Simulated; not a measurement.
# Simulated STM of Ni(110) with every second atom of each close-packed row removed, part 2 of 3

Aim: Tersoff-Hamann images and vacuum spectra of Ni(110) with every second atom of each close-packed row removed.

Plane-wave DFT, PBE, built-in PAW (the session's first sound run).

So far: The starting structure; Relaxing the slab.

## Step 2: Relaxing the slab (continued)

Site moment by atom:

| atom | site moment (μB) |
| --- | --- |
| Ni1 | 0.782 |
| Ni2 | 0.818 |
| Ni3 | 0.704 |
| Ni4 | 0.704 |
| Ni5 | 0.728 |
| Ni6 | 0.719 |
| Ni7 | 0.739 |
| Ni8 | 0.739 |
| Ni9 | 0.838 |

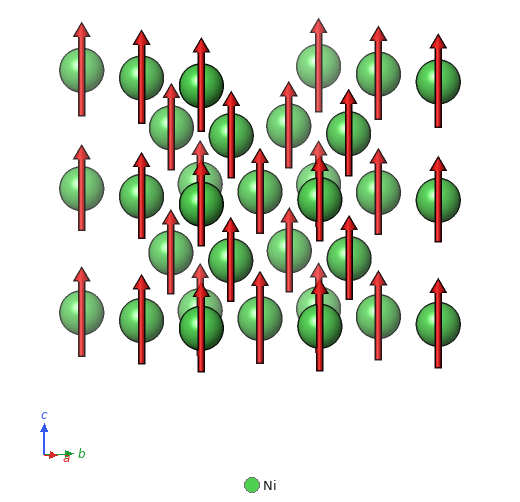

Site moment as arrows, the longest 0.838 μB. Up and down stand for the sign. Arrows give size and sign along the axis of quantisation, drawn up and down the page. 2×1×1 cells are drawn. Some periodic images of atoms are drawn too.

The relaxation took 4 steps and lowered the energy by 0.084 eV; the largest force on the free atoms ends at 0.011 eV/Å.

The work function of the upper face is 4.35 eV.

## Step 3: Images and spectra

This step: plane-wave DFT, PBE, built-in PAW; Tersoff-Hamann images.

In the Tersoff-Hamann model the current follows the density of the states between the Fermi level and the bias, at the tip's place. That density is a faint tail, so the mesh is dense, empty bands are added and converged tightly, and narrow windows give the spectrum.

input.yaml reads:

```yaml
crystal:
  lattice:
    - [3.52, 0.0, 0.0]
    - [0.0, 4.9780317396, 0.0]
    - [0.0, 0.0, 21.9780317396]
  atoms:
    - { symbol: Ni, position: [0.0, 0.0, 0.3867498282], spin: 0.7 }
    - { symbol: Ni, position: [0.0, 0.5, 0.3867498282], spin: 0.7 }
    - { symbol: Ni, position: [0.5, 0.25, 0.4433749141], spin: 0.7 }
    - { symbol: Ni, position: [0.5, 0.75, 0.4433749141], spin: 0.7 }
    - { symbol: Ni, position: [0.0, 0.0, 0.4985661848], spin: 0.7 }
    - { symbol: Ni, position: [0.0, 0.5, 0.5008827101], spin: 0.7 }
    - { symbol: Ni, position: [0.5, 0.2521855626, 0.5559737265], spin: 0.7 }
    - { symbol: Ni, position: [0.5, 0.7478144374, 0.5559737265], spin: 0.7 }
    - { symbol: Ni, position: [0.0, 0.0, 0.6053194095], spin: 0.7 }
magnetization:
  spin_polarized: true
kpoints:
  mp_grid: { grid: [18, 12, 1] }
hamiltonian:
  xc: pbe
scf:
  occupations: { method: fermi_dirac, width: 0.05 }
  convergence: { dr2_threshold: 1.0e-09 }
  n_extra_bands: 20
efield:
  axis: 3
  dipole_correction: true
  ramp_position: 0.97
  ramp_width: 0.06
output:
  band_densities:
    - { e_range: [-0.05, 0] }
    - { e_range: [-0.4, 0] }
    - { e_range: [-1.2, 0] }
    - { e_range: [0, 0.05] }
    - { e_range: [0, 0.4] }
    - { e_range: [0, 1.2] }
    - { e_range: [-2.0, -1.8] }
    - { e_range: [-1.8, -1.6] }
    - { e_range: [-1.6, -1.4] }
    - { e_range: [-1.4, -1.2] }
    - { e_range: [-1.2, -1.0] }
    - { e_range: [-1.0, -0.8] }
    - { e_range: [-0.8, -0.6] }
    - { e_range: [-0.6, -0.4] }
    - { e_range: [-0.4, -0.2] }
    - { e_range: [-0.2, 0.0] }
    - { e_range: [0.0, 0.2] }
    - { e_range: [0.2, 0.4] }
    - { e_range: [0.4, 0.6] }
    - { e_range: [0.6, 0.8] }
    - { e_range: [0.8, 1.0] }
    - { e_range: [1.0, 1.2] }
    - { e_range: [1.2, 1.4] }
    - { e_range: [1.4, 1.6] }
    - { e_range: [1.6, 1.8] }
    - { e_range: [1.8, 2.0] }
  band_residual_tolerance: 0.0001
  dos: { projected: true, e_range: [-5, 4] }
  write_potential: true
  write_density: true
  volumetric_format: npy
```

Run with:

```sh
> dft run input.yaml --threads 4 --pin off --max-ram 6144MiB --backend cpu --events-out ev --progress --plain --runs-dir out
```

Numbers of over 12 decimals in the logs are rounded to 6 here.

Output:

```text
[...]
Crystal: 9 atoms, lattice volume = 385.114 Å³
Basis set: ecut = 420 eV, 7531 PW (Γ)
Bands: 101, of which v1, the nominal top of the filled ones, is band 81 counted from 1 (80 counted from 0)
Symmetry: 4 space group operations
k-points: 70 of 216
[...]
Starting moments: Σ|m| = 6.3 μB on 9 of 9 sites
[...]
SCF iter   1: F=—  HF=-52543.240966 eV  |F-HF|=—  |Δ(HF+E_count)|=         —  Δρ=2.90e-2 (↑2.68e-2 ↓2.90e-2)  dr2=1.00e1  dr2_m=2.19e0  M=7.983 μB ∫|m|=8.342 μB  β_m=1.00  ethr=3.10e-3  p=0.000 e·Å  D=4.17e-7 V/Å  ΔV_dip=-0.00 eV  dr2_dipole=4.07e-3  V_vac-E_F(+/−)=6.93/6.93 eV  ⟨swp⟩=10.6  Hψ=73090  notcnv=0  defer=410
[...]
SCF iter  20: F=-52551.962944 eV  HF=-52551.962944 eV  |F-HF|=6.40e-10  |Δ(HF+E_count)|=    0.00e0  Δρ=9.94e-8 (↑3.35e-8 ↓9.94e-8)  dr2=5.15e-11  dr2_m=9.86e-12  M=6.520 μB ∫|m|=7.361 μB  ethr=1.00e-12  p=0.014 e·Å  D=6.48e-3 V/Å  ΔV_dip=-0.14 eV  dr2_dipole=8.66e-13  V_vac-E_F(+/−)=4.36/4.51 eV  ⟨swp⟩=16.0  Hψ=57498  notcnv=0
SCF 1 converged in 20 iterations: F = -52551.962944 eV  dr2 = 5.15e-11
[...]
SCF converged after 20 iterations
Magnetization: 6.5203 μB (84.2602 up, 77.7398 down)
Absolute magnetization: 7.3676 μB (∫|ρ↑−ρ↓|, with the PAW one-centre terms)
[...]
Per-site moments (μB) at R_I (Å): [(0.775474, 1.013720), (0.822199, 1.026719), (0.706204, 1.020282), (0.706204, 1.020282), (0.743504, 0.967818), (0.733978, 1.017585), (0.739047, 0.997686), (0.739047, 0.997686), (0.838476, 0.967818)]
Free energy (F): -52551.962944 eV
[...]
Internal energy: -52551.805184 eV  (E = F + TS)
E sigma→0 (E₀):  -52551.884064 eV
Entropy (-TS):   -0.157760 eV (-17.529 meV/atom)
Fermi energy:    1.354577 eV
Dipole field:    D = 0.006477 V/Å  (p = 0.013786 e·Å, saw-weighted, corrected)
Work function:   Φ+ = 4.3640 eV   Φ− = 4.5063 eV
[...]
--- Band table (eV; the first three rows and the last of 140) ---
  k-point 0 ↑: bands = [... 77 lower, 0.6313, 0.7239, 0.7339, 0.7459, 0.7622, 0.9117, 0.9868, 2.5304, ... 16 higher]
  k-point 1 ↑: bands = [... 77 lower, 0.6237, 0.6989, 0.7276, 0.7326, 0.7592, 0.9298, 0.9767, 1.8664, ... 16 higher]
  k-point 2 ↑: bands = [... 77 lower, 0.6404, 0.6462, 0.6917, 0.7050, 0.7618, 0.9596, 0.9749, 1.3315, ... 16 higher]
  k-point 69 ↓: bands = [... 77 lower, 1.2328, 1.3023, 1.3032, 1.5601, 1.7840, 1.8477, 1.9333, 1.9882, ... 16 higher]
--- Band densities, each state counted as filled ---
  window                                       electrons  max residual (eV)  cut levels
  e_range: [-0.05, 0]                0.134259 + 0.912037             1.5e-6           0
  e_range: [-0.4, 0]                 0.847222 + 6.365741             1.6e-6           0
  e_range: [-1.2, 0]               13.912037 + 16.504630             2.6e-6           0
  e_range: [0, 0.05]                 0.055556 + 0.972222             1.9e-6           0
  e_range: [0, 0.4]                  0.606481 + 5.569444             6.3e-6           0
  e_range: [0, 1.2]                  1.671296 + 7.634259             5.0e-5           0
  e_range: [-2, -1.8]                2.171296 + 2.041667             2.4e-6           0
  e_range: [-1.8, -1.6]              2.222222 + 2.254630             2.4e-6           0
  e_range: [-1.6, -1.4]              2.810185 + 2.824074             2.4e-6           0
  e_range: [-1.4, -1.2]              2.902778 + 2.564815             2.1e-6           0
  e_range: [-1.2, -1]                3.148148 + 2.379630             2.6e-6           0
  e_range: [-1, -0.8]                4.319444 + 2.337963             1.9e-6           0
  e_range: [-0.8, -0.6]              4.282407 + 2.245370             1.9e-6           0
  e_range: [-0.6, -0.4]              1.314815 + 3.175926             1.7e-6           0
  e_range: [-0.4, -0.2]              0.472222 + 2.810185             1.6e-6           0
  e_range: [-0.2, 0]                 0.375000 + 3.555556             1.5e-6           0
  e_range: [0, 0.2]                  0.324074 + 3.134259             6.1e-6           0
  e_range: [0.2, 0.4]                0.282407 + 2.435185             6.3e-6           0
  e_range: [0.4, 0.6]                0.296296 + 0.930556             5.0e-5           0
  e_range: [0.6, 0.8]                0.319444 + 0.444444             4.8e-5           0
  e_range: [0.8, 1]                  0.189815 + 0.314815             3.3e-5           0
  e_range: [1, 1.2]                  0.259259 + 0.375000             4.9e-5           0
  e_range: [1.2, 1.4]                0.347222 + 0.351852             4.2e-5           0
  e_range: [1.4, 1.6]                0.199074 + 0.254630             3.1e-5           0
  e_range: [1.6, 1.8]                0.416667 + 0.365741             3.5e-5           0
  e_range: [1.8, 2]                  0.314815 + 0.268519             3.3e-5           0
```

Wall time 7.3 min (4 threads of Arm Neoverse V1, shared host); peak memory 5 GiB.

In the SCF lines HF is the Harris–Foulkes energy and dr2 the Hartree energy of the density residual, in eV; the loop may stop once dr2 is under the threshold and the program's other checks hold. Hψ counts applications of the Hamiltonian.

This step gave:

| Property | Result |
| --- | --- |
| energy at zero smearing | -52551.8841 eV |
| total moment | 6.520 μB |
| work function, upper face | 4.364 eV |
| work function, lower face | 4.506 eV |
| dipole along the normal | 0.01379 e·Å |
| decay constant at -0.05 V | 1.124 Å⁻¹ |
| decay constant at -0.4 V | 1.139 Å⁻¹ |
| decay constant at -1.2 V | 1.173 Å⁻¹ |
| decay constant at +0.05 V | 1.098 Å⁻¹ |
| decay constant at +0.4 V | 1.084 Å⁻¹ |
| decay constant at +1.2 V | 1.084 Å⁻¹ |
| step between the vacuum levels | -0.1423 eV |

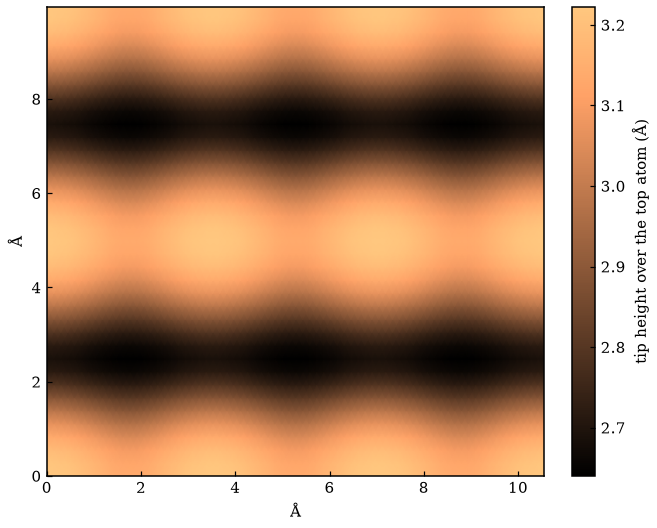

Tip height over the top atom over a1 and a2. Constant current at the density 1.104e-05 e/Å^3, sample bias +0.05 V. The cell is repeated, with its origin at the lower left corner.

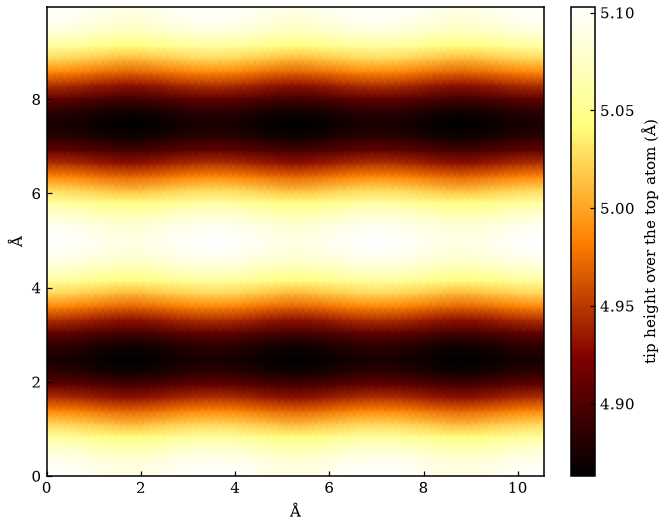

Tip height over the top atom over a1 and a2. Constant current at the density 1.367e-07 e/Å^3, sample bias +0.05 V. The cell is repeated, with its origin at the lower left corner.

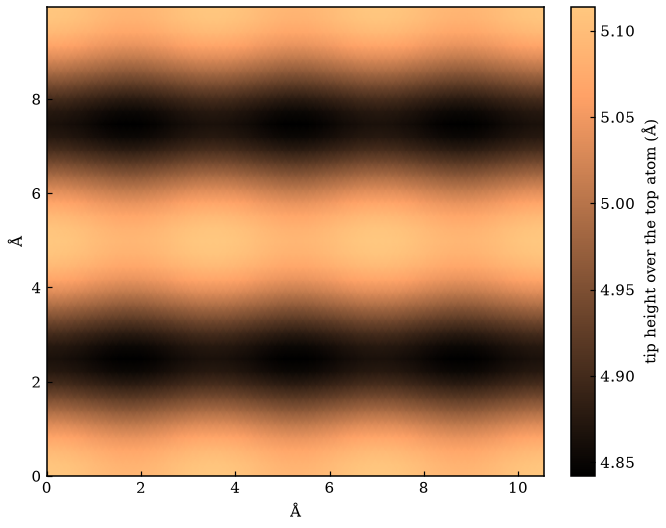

Tip height over the top atom over a1 and a2. Constant current at the density 9.872e-07 e/Å^3, sample bias -0.4 V. The cell is repeated, with its origin at the lower left corner.

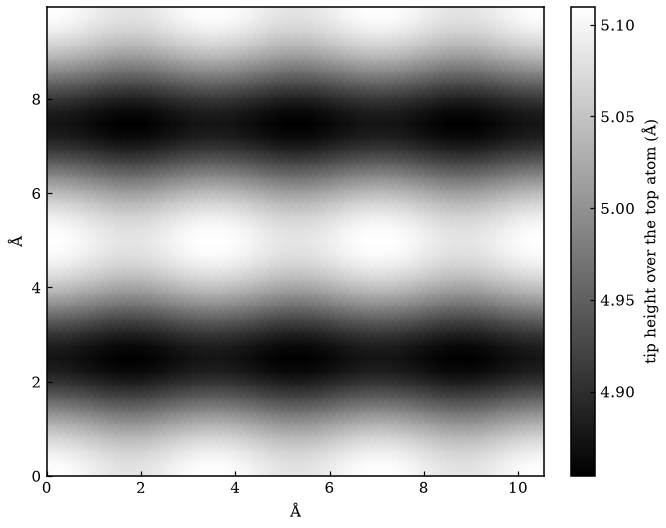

Tip height over the top atom over a1 and a2. Constant current at the density 1.869e-06 e/Å^3, sample bias -1.2 V, tip polarisation 0.4 along the up spin. The cell is repeated, with its origin at the lower left corner.

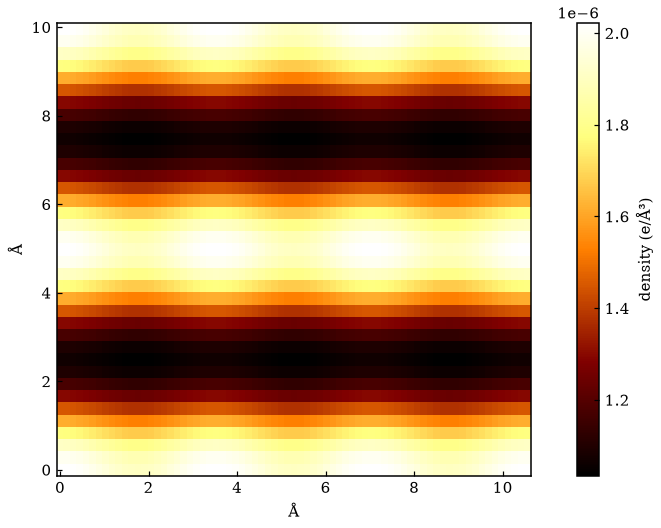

Density over a1 and a2. Constant height 5 Å over the top atom, sample bias +0.4 V. The cell is repeated, with its origin at the lower left corner.

Table of local density of states 4 A over the top atom by energy, zero at the Fermi level; values in e/(Å³ eV):

| energy (eV) | mean over the cell | over Ni (atom 9) |
| --- | --- | --- |
| -1.90 | 1.4e-6 | 1.9e-6 |
| -1.70 | 3.8e-6 | 4.3e-6 |
| -1.50 | 4.2e-6 | 4.7e-6 |
| -1.30 | 5.5e-6 | 7.8e-6 |
| -1.10 | 8.2e-6 | 1.1e-5 |
| -0.90 | 8.9e-6 | 1.3e-5 |
| -0.70 | 7.7e-6 | 1.4e-5 |
| -0.50 | 1.6e-5 | 2.2e-5 |
| -0.30 | 3.2e-5 | 4.8e-5 |
| -0.10 | 1.8e-5 | 2.7e-5 |
| -0.03 | 1.6e-5 | 2.4e-5 |
| 0.03 | 2.5e-5 | 3.6e-5 |
| 0.10 | 1.9e-5 | 2.8e-5 |
| 0.30 | 4.8e-5 | 7.6e-5 |
| 0.50 | 3.9e-5 | 6.0e-5 |
| 0.70 | 2.4e-5 | 3.7e-5 |
| 0.90 | 2.6e-5 | 4.2e-5 |
| 1.10 | 2.2e-5 | 3.1e-5 |
| 1.30 | 1.8e-5 | 2.3e-5 |
| 1.50 | 2.1e-5 | 3.5e-5 |
| 1.70 | 1.9e-4 | 2.5e-4 |
| 1.90 | 2.3e-4 | 3.0e-4 |

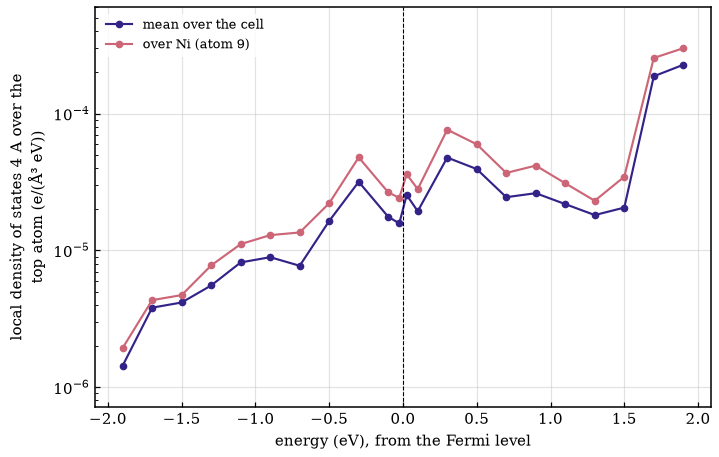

Local density of states 4 A over the top atom, plotted against energy.

Table of spin polarisation of the vacuum states at 4 A by energy, zero at the Fermi level:

| energy (eV) | mean over the cell | over Ni (atom 9) |
| --- | --- | --- |
| -1.90 | 0.421 | 0.593 |
| -1.70 | 0.134 | 0.196 |
| -1.50 | 0.225 | 0.433 |
| -1.30 | 0.324 | 0.464 |
| -1.10 | 0.203 | 0.321 |
| -0.90 | 0.0851 | 0.158 |
| -0.70 | 0.233 | 0.508 |
| -0.50 | 0.107 | 0.171 |
| -0.30 | 0.301 | 0.291 |
| -0.10 | 0.0707 | 0.0859 |
| -0.03 | 0.490 | 0.467 |
| 0.03 | 0.795 | 0.817 |
| 0.10 | 0.674 | 0.711 |
| 0.30 | -0.392 | -0.321 |
| 0.50 | -0.472 | -0.455 |
| 0.70 | -0.436 | -0.478 |
| 0.90 | -0.461 | -0.472 |
| 1.10 | -0.0922 | -0.199 |
| 1.30 | -0.312 | -0.275 |
| 1.50 | -0.0512 | 0.0273 |
| 1.70 | 0.879 | 0.856 |
| 1.90 | 0.207 | 0.248 |

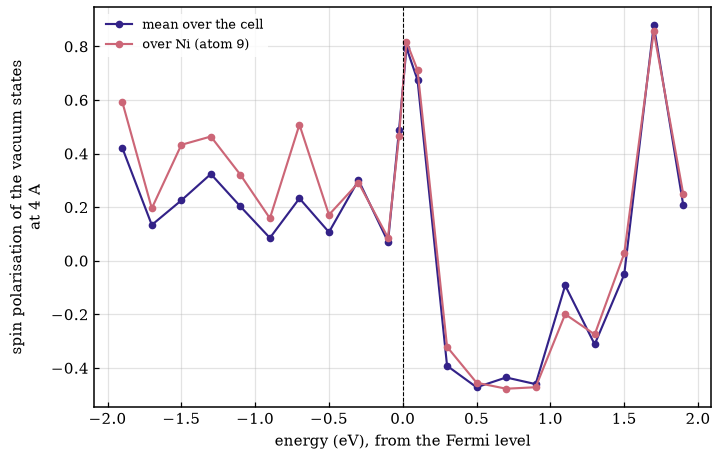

Spin polarisation of the vacuum states at 4 A against energy.

States from -1.2 to 0 eV. The planar mean of the window's density by height over the top atom:

| height over the top atom (Å) | planar mean of the window's density (e/Å³) |
| --- | --- |
| 1.50 | 0.00599 |
| 1.75 | 0.00336 |
| 2.00 | 0.00187 |
| 2.25 | 0.00105 |
| 2.50 | 5.9e-4 |
| 2.75 | 3.3e-4 |
| 3.00 | 1.9e-4 |
| 3.25 | 1.0e-4 |
| 3.50 | 5.8e-5 |
| 3.75 | 3.3e-5 |
| 4.00 | 1.8e-5 |
| 4.25 | 1.0e-5 |
| 4.50 | 5.6e-6 |
| 4.75 | 3.1e-6 |
| 5.00 | 1.7e-6 |
| 5.25 | 9.5e-7 |
| 5.50 | 5.3e-7 |
| 5.75 | 2.9e-7 |
| 6.00 | 1.6e-7 |
| 6.25 | 9.0e-8 |
| 6.50 | 5.0e-8 |
| 6.75 | 2.8e-8 |
| 7.00 | 1.6e-8 |

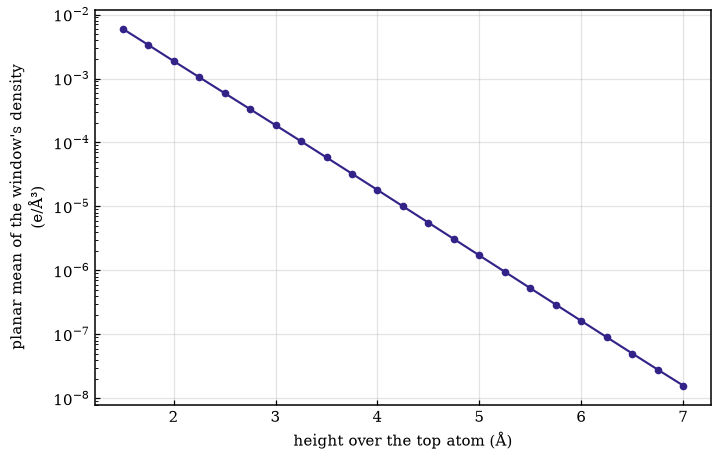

Planar mean of the window's density against height over the top atom.

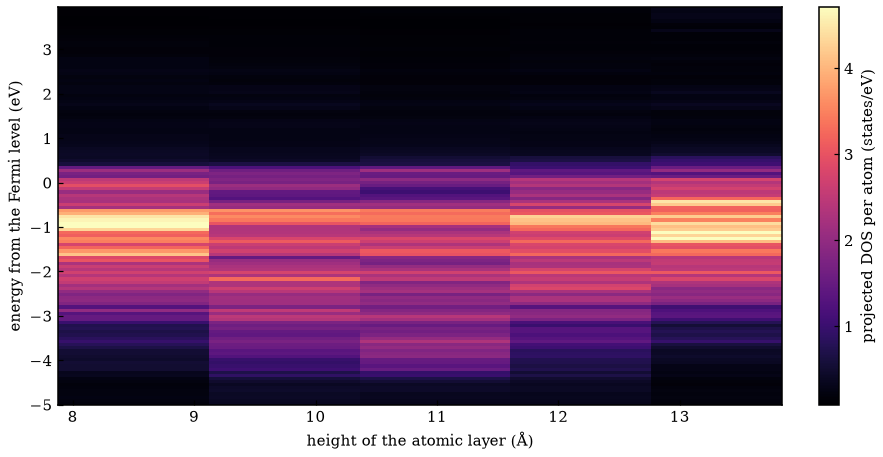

Projected DOS per atom over height of the atomic layer and energy from the Fermi level. Layers: Ni2 Ni2 Ni2 Ni2 Ni from below.

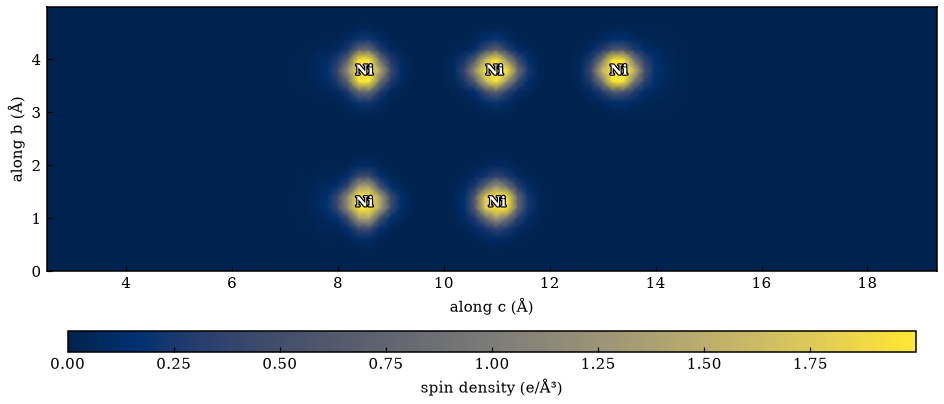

Spin density in the cb plane at fractional x = 0.000, with atoms of Ni within 0.2 Å of it. The map starts off the cell's origin, so that atoms lie inside it. The far vacuum is left out of the map.

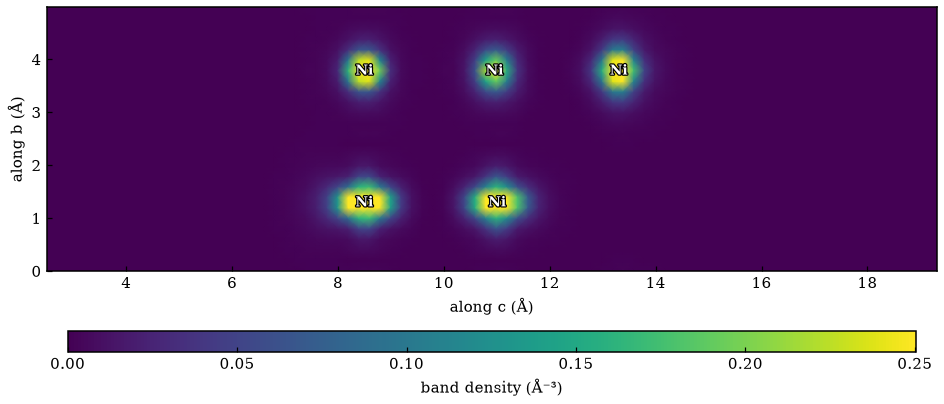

Band density in the cb plane at fractional x = 0.000, with atoms of Ni within 0.2 Å of it. The map starts off the cell's origin, so that atoms lie inside it. The far vacuum is left out of the map.

[end of part 2 of 3]

[Logs are printed without paths, hosts, clocks, repeated set-up lines and the standing remarks that a program may print on its own settings, such as how far it seeks lower states.]

[Hosts, paths, dates, database ids (printed as entryN), source tags and the programs' standing remarks are cut or masked in the printed files.]
